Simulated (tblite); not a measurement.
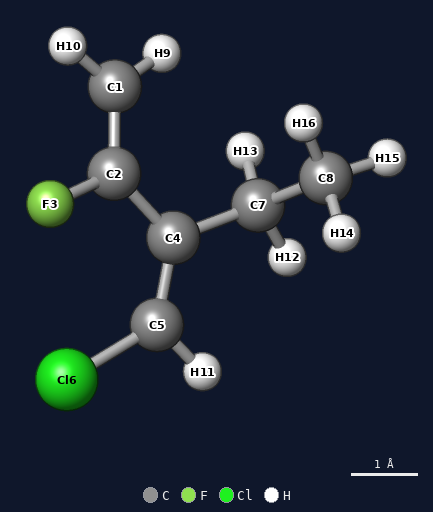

Starting structure of C6H8ClF. The picture is a ball-and-stick view, seen at a tilt.

Theory: GFN2-xTB geometry optimisation, gas phase (tblite 0.8.0).

```xyz
16

C     1.7881    1.1395    0.5748
C     1.4813   -0.0684    0.0889
F     2.5126   -0.7332   -0.5005
C     0.1843   -0.7274    0.1236
C     0.0046   -2.0515   -0.0827
Cl    1.1958   -3.2325   -0.4225
C    -1.0453    0.1037    0.4396
C    -1.4622    0.9920   -0.7184
H     1.0671    1.7772    1.0750
H     2.7868    1.5206    0.4764
H    -0.9738   -2.5210   -0.0656
H    -1.8980   -0.5548    0.6931
H    -0.8923    0.7080    1.3529
H    -1.6698    0.3892   -1.6201
H    -2.3850    1.5425   -0.4640
H    -0.7019    1.7250   -0.9620
```

Q: Where does the relaxation end?

A: The energy falls by 0.068 eV in 31 geometry steps. The atom that moves furthest after the best rigid fit is H16 (0.099 Å). By element the largest moves are H 0.099 Å, F 0.063 Å, Cl 0.052 Å, C 0.051 Å. Some distances before and after: C8–H14 1.104 → 1.087 Å, C7–H12 1.107 → 1.090 Å, C4–C5 1.352 → 1.338 Å, C1–H9 1.085 → 1.071 Å. Bond angles that change, for instance: H12–C7–H13 104.0° → 107.7°, Cl6–C5–H11 109.4° → 112.5°, C4–C5–H11 122.8° → 120.3°.

The structure at the end:

```xyz
16

C     1.7405    1.1555    0.5666
C     1.4509   -0.0538    0.0967
F     2.4514   -0.7271   -0.5159
C     0.1685   -0.7470    0.1507
C    -0.0077   -2.0508   -0.0933
Cl    1.2006   -3.2064   -0.4675
C    -1.0455    0.0908    0.4668
C    -1.4251    0.9816   -0.7161
H     1.0193    1.7630    1.0751
H     2.7337    1.5523    0.4557
H    -0.9951   -2.4859   -0.0461
H    -1.8825   -0.5675    0.7011
H    -0.8515    0.7053    1.3461
H    -1.6281    0.3717   -1.5927
H    -2.3170    1.5568   -0.4809
H    -0.6201    1.6702   -0.9581
```

After the run, drawn alike:

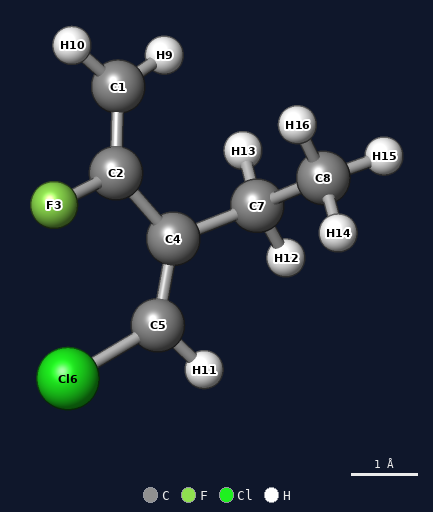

Cost: the GFN2-xTB geometry optimisation behind this (16 atoms in its input) took 0.82 s on one thread of Intel Xeon at 2.5 GHz, with a peak memory of 0.18 GiB. The host was shared, so the time is rough.
